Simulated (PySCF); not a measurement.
The calculation's input:

```
{"job": {"kind": "nmr", "xc": "PBE0", "basis": "pcSseg-1", "pop": false}, "charge": 0, "multiplicity": 1}
C      2.821600    -0.609700    -0.120200
C      1.557800     0.078000    -0.270100
C      0.511700     0.650600    -0.391200
C     -0.736500     1.366900    -0.540100
C     -1.998300     0.530300    -0.374400
C     -1.787800    -0.909100     0.000800
O     -3.087400     1.019500    -0.534700
H      2.759100    -1.338000     0.688000
H      3.608400     0.107600     0.111900
H      3.078700    -1.127700    -1.043600
H     -0.779800     1.837600    -1.527900
H     -0.785400     2.176200     0.196700
H     -2.744600    -1.415100     0.098600
H     -1.239400    -0.962100     0.939400
H     -1.182600    -1.396800    -0.760800
```

Run with:

```sh
OMP_NUM_THREADS=1 python probes_run.py task.json out
```

Geometry: GFN2-xTB, NEB image 0 of 0 to 8.

Computed with PBE0/pcSseg-1, SCF density, gas phase, non-relativistic (PySCF 2.14.0).

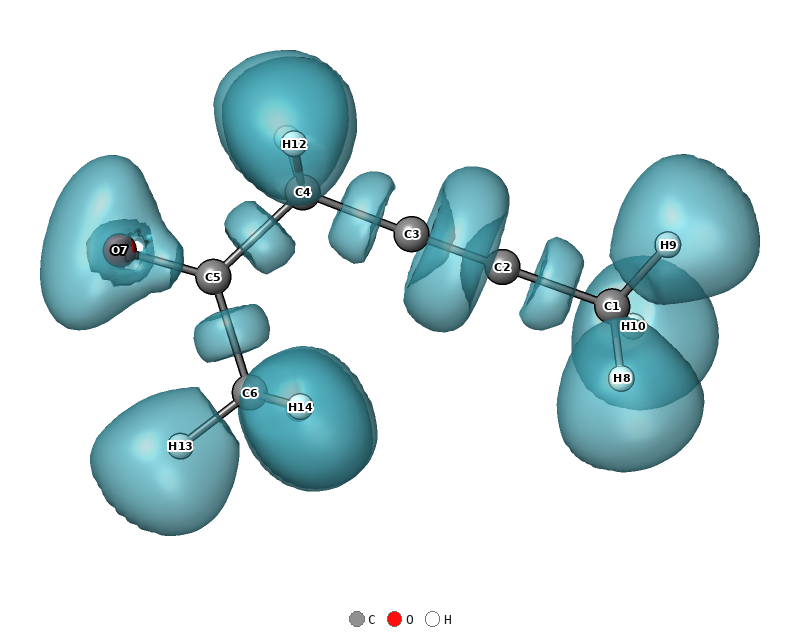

C6H8O (SMILES CC#CCC(C)=O). Isosurface of the electron localisation function at 0.75 (cyan), seen at a tilt. Only the valence region is drawn (cores and ρ < 0.01 e/Å³ removed).

> Where are the electrons localised?

The surface consists of five regions between bonded C–C atoms (shared pairs), eight regions around hydrogen nuclei and one region on O in which the atom's valence shell and bonds are merged.

Values along some short contacts:
C–C (1.20 Å): the ELF peaks at about 0.85 between the atoms (a short, multiple covalent bond). C–O (1.20 Å): the ELF peaks at about 0.85 between the atoms (a multiple bond).

Time and hardware: the PBE0/pcSseg-1 NMR shielding run behind this (15 atoms in its input) took 16 s of wall time on one thread of Arm Neoverse V2, with a peak memory of 0.73 GiB. The host was shared, so the time is rough.
